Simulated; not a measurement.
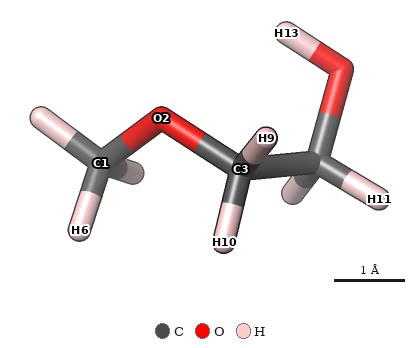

**Figure 1.** The starting structure (stick view, seen at a tilt; atoms are numbered from 1 in the order of the input).

## Run report: C$_{3}$H$_{8}$O$_{2}$, geometry relaxation

- system: C$_{3}$H$_{8}$O$_{2}$
- method: RKS PBE-D4/def2-SVP

The geometry comes from this level: GFN2-xTB. Figures and captions count atoms from 1; the log counts them from 0 in places.

Input:
```yaml
crystal:
  periodic: [false, false, false]
  atoms:
    - { symbol: C, position_ang: [1.98357, 0.11874, -0.04211] }
    - { symbol: O, position_ang: [0.81406, -0.0262, -0.81056] }
    - { symbol: C, position_ang: [-0.1481, -0.90421, -0.26394] }
    - { symbol: C, position_ang: [-0.99562, -0.22172, 0.81597] }
    - { symbol: O, position_ang: [-1.65138, 0.90739, 0.30011] }
    - { symbol: H, position_ang: [2.45798, -0.85298, 0.13789] }
    - { symbol: H, position_ang: [1.79024, 0.60044, 0.92218] }
    - { symbol: H, position_ang: [2.65539, 0.74533, -0.62541] }
    - { symbol: H, position_ang: [-0.79322, -1.18068, -1.1022] }
    - { symbol: H, position_ang: [0.32811, -1.80685, 0.14096] }
    - { symbol: H, position_ang: [-1.76716, -0.90772, 1.17162] }
    - { symbol: H, position_ang: [-0.36048, 0.06234, 1.66926] }
    - { symbol: H, position_ang: [-1.02762, 1.35456, -0.28801] }
basis:
  gaussian: { orbitals: def2-SVP }
hamiltonian:
  xc: pbe
  dispersion: d4
relax:
  f_tol: 0.03
  max_steps: 200
```

Command:
```bash
dft run input.yaml --threads 4 --pin off --max-ram 10240MiB --backend cpu --events-out ev --progress --plain --runs-dir out
```

Log:
```
The last accepted step is kept in [file] (removed where the run ends without a failure and the disk answers)
Engine: dft, aarch64-unknown-linux-gnu
Functional definition: PBE
  parameter kappa = 0.804
  parameter beta = 0.06672455060314922
  exchange = pbe_x(kappa = kappa, mu = beta*pi^2/3)
  correlation = pbe_c(beta = beta)
1224 factors; their error is unknown
mean field evaluation 1: about -7311.1530 eV, gradient 6.4e1 eV
mean field evaluation 2: about -7299.4826 eV, gradient 9.8e1 eV
mean field evaluation 4: about -7320.4309 eV, gradient 6.1e0 eV
mean field evaluation 8: about -7320.5049 eV, gradient 1.2e-1 eV
mean field evaluation 16: about -7320.4493 eV, gradient 2.6e-4 eV
mean field -7320.44926708 eV, -269.0215485863 hartree, gradient 1.6e-5 eV, S^2 0.000000; 0 other end points of the search recorded, 0 dependent functions left out
the calculation of the forces begins
reference -7320.44929789 eV, -269.0215497187 hartree; 21, 21 occupied and 89, 89 virtual orbitals, 1224 factors
relax step   1: F+E_penalty+E_count = -7320.65770180 eV  Δ(F+E_penalty+E_count) = +0.000e0 eV  max|allowed force component| = 8.049e-1 eV/Å  Δτ_max = 0.0000 Å  (29 SCF iters, accepted)
these checks for a lower state are left out or cut short: starts, cluster_reference, orbital_swaps, neighbouring_geometries, increment
1224 factors; their error is unknown
mean field -7320.51161325 eV, -269.0238397658 hartree, gradient 1.7e-5 eV, S^2 0.000000; 0 other end points of the search recorded, 0 dependent functions left out
the calculation of the forces begins
reference -7320.51164407 eV, -269.0238408985 hartree; 21, 21 occupied and 89, 89 virtual orbitals, 1224 factors
relax step   2: F+E_penalty+E_count = -7320.72019010 eV  Δ(F+E_penalty+E_count) = -6.249e-2 eV  max|allowed force component| = 2.894e-1 eV/Å  Δτ_max = 0.0611 Å  (30 SCF iters, accepted)
these checks for a lower state are left out or cut short: starts, cluster_reference, orbital_swaps, neighbouring_geometries, increment
1224 factors; their error is unknown
mean field evaluation 32: about -7320.5205 eV, gradient 1.5e-5 eV
mean field -7320.52053570 eV, -269.0241676599 hartree, gradient 1.5e-5 eV, S^2 0.000000; 0 other end points of the search recorded, 0 dependent functions left out
the calculation of the forces begins
reference -7320.52056649 eV, -269.0241687913 hartree; 21, 21 occupied and 89, 89 virtual orbitals, 1224 factors
relax step   3: F+E_penalty+E_count = -7320.72949087 eV  Δ(F+E_penalty+E_count) = -9.301e-3 eV  max|allowed force component| = 8.320e-2 eV/Å  Δτ_max = 0.0607 Å  (30 SCF iters, accepted)
these checks for a lower state are left out or cut short: starts, cluster_reference, orbital_swaps, neighbouring_geometries, increment
1224 factors; their error is unknown
mean field -7320.52148647 eV, -269.0242026002 hartree, gradient 1.9e-5 eV, S^2 0.000000; 0 other end points of the search recorded, 0 dependent functions left out
the calculation of the forces begins
reference -7320.52151722 eV, -269.0242037302 hartree; 21, 21 occupied and 89, 89 virtual orbitals, 1224 factors
relax step   4: F+E_penalty+E_count = -7320.73068442 eV  Δ(F+E_penalty+E_count) = -1.194e-3 eV  max|allowed force component| = 3.875e-2 eV/Å  Δτ_max = 0.0209 Å  (30 SCF iters, accepted)
these checks for a lower state are left out or cut short: starts, cluster_reference, orbital_swaps, neighbouring_geometries, increment
1224 factors; their error is unknown
mean field -7320.52194685 eV, -269.0242195189 hartree, gradient 1.5e-5 eV, S^2 0.000000; 0 other end points of the search recorded, 0 dependent functions left out
the calculation of the forces begins
reference -7320.52197756 eV, -269.0242206473 hartree; 21, 21 occupied and 89, 89 virtual orbitals, 1224 factors
relax step   5: F+E_penalty+E_count = -7320.73146381 eV  Δ(F+E_penalty+E_count) = -7.794e-4 eV  max|allowed force component| = 2.716e-2 eV/Å  Δτ_max = 0.0362 Å  (31 SCF iters, accepted)
1224 factors; their error is unknown
mean field evaluation 64: about -7320.5219 eV, gradient 2.0e-3 eV
```

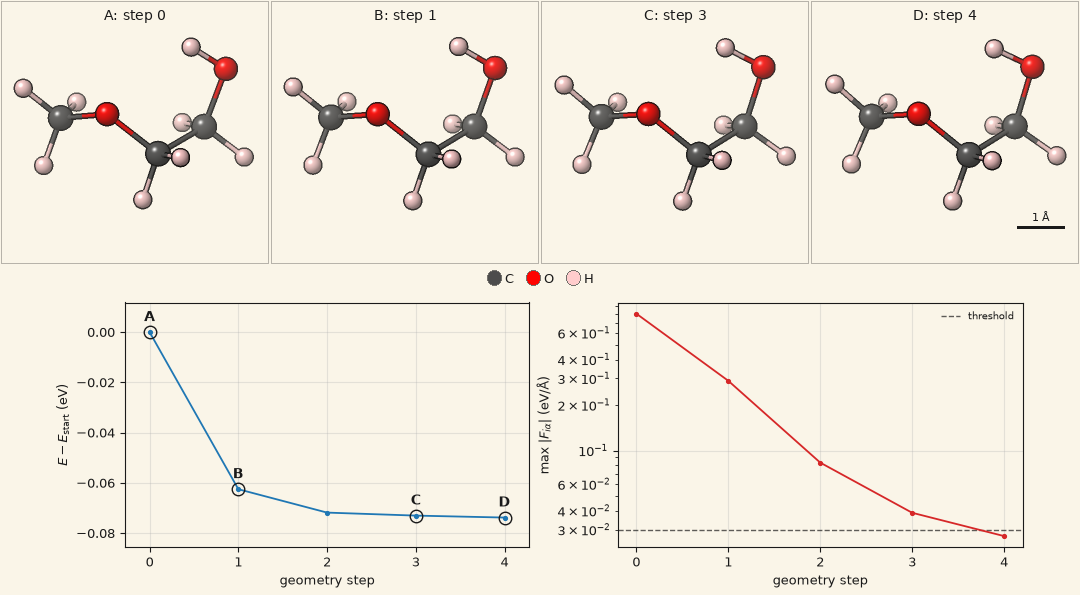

**Figure 2.** Frames of the relaxation (ball-and-stick view, seen at a tilt) above the curves, on which the letters mark them (the first geometry is step 0 here and step 1 in the log).

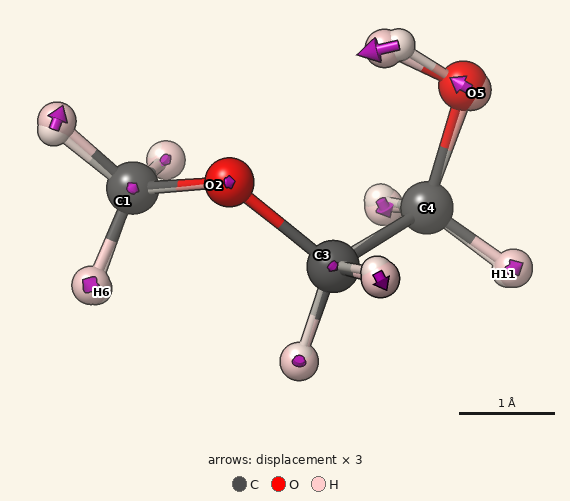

**Figure 3.** Start (faint) and end (solid) with the displacements as pink arrows, magnified 3 times (ball-and-stick view, seen at a tilt). The two geometries are laid on each other by the best rigid fit. After 4 geometry steps the energy has fallen by 0.074 eV. The largest force component goes from 0.8 to 0.027 eV/Å. The largest move after the best rigid fit is that of H13, 0.16 Å. By element the largest moves are H 0.16 Å, O 0.09 Å, C 0.04 Å. Among the contacts that change: C1–H6 1.096 → 1.117 Å, C1–H8 1.088 → 1.108 Å, O5–H13 0.967 → 0.981 Å, O2–C3 1.413 → 1.426 Å. Among the angles that change: C4–O5–H13 107.1° → 104.1°, H11–C4–H12 108.5° → 106.3°. (Atoms are counted from 1 in the order of the input.)

```
mean field -7320.52194685 eV, -269.0242195189 hartree, gradient 1.9e-5 eV, S^2 0.000000; 1 other end points of the search recorded, 0 dependent functions left out
the calculation of the forces begins
reference -7320.52197756 eV, -269.0242206473 hartree; 21, 21 occupied and 89, 89 virtual orbitals, 1224 factors
Total energy: -7320.73149451 eV, -269.0319202533 hartree
Atom 0 at     1.955678     0.143041    -0.061426 Å, force     0.021259     0.002755     0.018176 eV/Å
Atom 1 at     0.776914    -0.025740    -0.821128 Å, force    -0.027162    -0.013247    -0.002194 eV/Å
Atom 2 at    -0.166877    -0.926531    -0.245182 Å, force     0.023586    -0.016892    -0.013193 eV/Å
Atom 3 at    -1.011506    -0.215382     0.810270 Å, force    -0.004830     0.017294     0.014416 eV/Å
Atom 4 at    -1.584317     0.953801     0.268450 Å, force     0.023465     0.004784    -0.006657 eV/Å
Atom 5 at     2.494342    -0.825050     0.081266 Å, force    -0.004331     0.010020    -0.003769 eV/Å
Atom 6 at     1.771664     0.581938     0.948284 Å, force     0.000829    -0.004865    -0.010715 eV/Å
Atom 7 at     2.615851     0.832961    -0.623139 Å, force    -0.007325    -0.005003     0.004451 eV/Å
Atom 8 at    -0.821002    -1.248464    -1.082579 Å, force    -0.000205     0.001275     0.002126 eV/Å
Atom 9 at     0.339790    -1.829911     0.173764 Å, force    -0.000607     0.004569    -0.002404 eV/Å
Atom 10 at    -1.829299    -0.886671     1.151971 Å, force     0.003702     0.003036    -0.008780 eV/Å
Atom 11 at    -0.383465     0.001904     1.714260 Å, force    -0.007355    -0.002081    -0.001774 eV/Å
Atom 12 at    -0.872003     1.332543    -0.289052 Å, force    -0.021026    -0.001646     0.010318 eV/Å
Dipole moment:     0.383082    -0.219385     0.122339 e Å
```

Trajectory as extended XYZ (Å, eV, eV/Å), 5 frames, from step=1 to step=5:
```
13
Properties=species:S:1:pos:R:3:forces:R:3 step=1 energy=-7320.65770
C     1.9836    0.1187   -0.0421   -0.5563  -0.0307  -0.3185
O     0.8141   -0.0262   -0.8106   -0.1330   0.2003  -0.3267
C    -0.1481   -0.9042   -0.2639   -0.1054   0.4710   0.4473
C    -0.9956   -0.2217    0.8160    0.2537   0.3322  -0.8049
O    -1.6514    0.9074    0.3001   -0.6870   0.1023   0.0761
H     2.4580   -0.8530    0.1379    0.3526  -0.5422   0.1539
H     1.7902    0.6004    0.9222    0.0064   0.2778   0.6188
H     2.6554    0.7453   -0.6254    0.4988   0.3781  -0.2453
H    -0.7932   -1.1807   -1.1022   -0.3875  -0.2234  -0.3679
H     0.3281   -1.8069    0.1410    0.2605  -0.5792   0.1808
H    -1.7672   -0.9077    1.1716   -0.3405  -0.4712   0.2922
H    -0.3605    0.0623    1.6693    0.3658  -0.0719   0.5449
H    -1.0276    1.3546   -0.2880    0.4718   0.1569  -0.2504
13
Properties=species:S:1:pos:R:3:forces:R:3 step=2 energy=-7320.72019
C     1.9730    0.1305   -0.0512   -0.2071  -0.0332  -0.1277
O     0.7990   -0.0299   -0.8198    0.0467   0.1064  -0.1146
C    -0.1547   -0.9162   -0.2583   -0.1434   0.1652   0.1611
C    -1.0021   -0.2180    0.8081    0.1225   0.1187  -0.2894
O    -1.6368    0.9253    0.2814   -0.1951   0.0183   0.0179
H     2.4722   -0.8446    0.1318    0.1095  -0.1505   0.0437
H     1.7864    0.6107    0.9314    0.0016   0.0814   0.1852
H     2.6540    0.7738   -0.6314    0.1353   0.1125  -0.0654
H    -0.8150   -1.2126   -1.0940   -0.0822  -0.0838  -0.1192
H     0.3319   -1.8274    0.1533    0.0817  -0.1577   0.0501
H    -1.7874   -0.9106    1.1618   -0.1161  -0.1204   0.1049
H    -0.3634    0.0333    1.6868    0.0818  -0.0150   0.1799
H    -0.9714    1.3740   -0.2741    0.1647  -0.0417  -0.0266
13
Properties=species:S:1:pos:R:3:forces:R:3 step=3 energy=-7320.72949
C     1.9632    0.1384   -0.0596    0.0084  -0.0054  -0.0016
O     0.7875   -0.0300   -0.8262    0.0479   0.0440   0.0150
C    -0.1613   -0.9214   -0.2534   -0.0678  -0.0832   0.0375
C    -1.0082   -0.2174    0.8070    0.0167   0.0191  -0.0348
O    -1.6141    0.9366    0.2678    0.0216   0.0536   0.0030
H     2.4845   -0.8352    0.1133   -0.0168   0.0267  -0.0102
H     1.7790    0.6063    0.9376   -0.0022  -0.0134  -0.0242
H     2.6409    0.8023   -0.6329   -0.0237  -0.0133   0.0130
H    -0.8211   -1.2375   -1.0901    0.0279   0.0107   0.0200
H     0.3357   -1.8320    0.1651    0.0061   0.0244  -0.0187
H    -1.8117   -0.9021    1.1568    0.0191   0.0129  -0.0096
H    -0.3768    0.0147    1.7055   -0.0181  -0.0022  -0.0183
H    -0.9119    1.3656   -0.2653   -0.0190  -0.0738   0.0288
13
Properties=species:S:1:pos:R:3:forces:R:3 step=4 energy=-7320.73068
C     1.9595    0.1400   -0.0596    0.0220   0.0019   0.0120
O     0.7829   -0.0282   -0.8238    0.0272   0.0191  -0.0062
C    -0.1633   -0.9243   -0.2506   -0.0346  -0.0388   0.0095
C    -1.0084   -0.2158    0.8071   -0.0074  -0.0081   0.0289
O    -1.6036    0.9441    0.2689    0.0302   0.0113  -0.0043
H     2.4871   -0.8319    0.1022   -0.0134   0.0244  -0.0091
H     1.7752    0.5971    0.9425    0.0001  -0.0130  -0.0247
H     2.6310    0.8138   -0.6284   -0.0201  -0.0139   0.0121
H    -0.8213   -1.2420   -1.0876    0.0188   0.0049   0.0109
H     0.3385   -1.8328    0.1667   -0.0103   0.0320  -0.0092
H    -1.8166   -0.8954    1.1560    0.0134   0.0113  -0.0101
H    -0.3771    0.0107    1.7071   -0.0166  -0.0011  -0.0179
H    -0.8981    1.3532   -0.2748   -0.0093  -0.0301   0.0082
13
Properties=species:S:1:pos:R:3:forces:R:3 step=5 energy=-7320.73146
C     1.9557    0.1430   -0.0614    0.0213   0.0028   0.0182
O     0.7769   -0.0257   -0.8211   -0.0272  -0.0132  -0.0022
C    -0.1669   -0.9265   -0.2452    0.0236  -0.0169  -0.0132
C    -1.0115   -0.2154    0.8103   -0.0048   0.0173   0.0144
O    -1.5843    0.9538    0.2685    0.0235   0.0048  -0.0067
H     2.4943   -0.8250    0.0813   -0.0043   0.0100  -0.0038
H     1.7717    0.5819    0.9483    0.0008  -0.0049  -0.0107
H     2.6159    0.8330   -0.6231   -0.0073  -0.0050   0.0045
H    -0.8210   -1.2485   -1.0826   -0.0002   0.0013   0.0021
H     0.3398   -1.8299    0.1738   -0.0006   0.0046  -0.0024
H    -1.8293   -0.8867    1.1520    0.0037   0.0030  -0.0088
H    -0.3835    0.0019    1.7143   -0.0074  -0.0021  -0.0018
H    -0.8720    1.3325   -0.2891   -0.0210  -0.0016   0.0103
```

Results in brief:

```csv
quantity,value
outcome,converged
total energy,−7320.7315 eV
mean-field energy,−7320.5220 eV
SCF solution under orbital rotations,stable
largest force (length of the vector) at the end,0.032 eV/Å
hardware,"4 threads of Arm Neoverse N1, 98 GiB of memory available, shared host"
wall time,10 s (CPU time 38 s)
peak memory,0.15 GiB
```
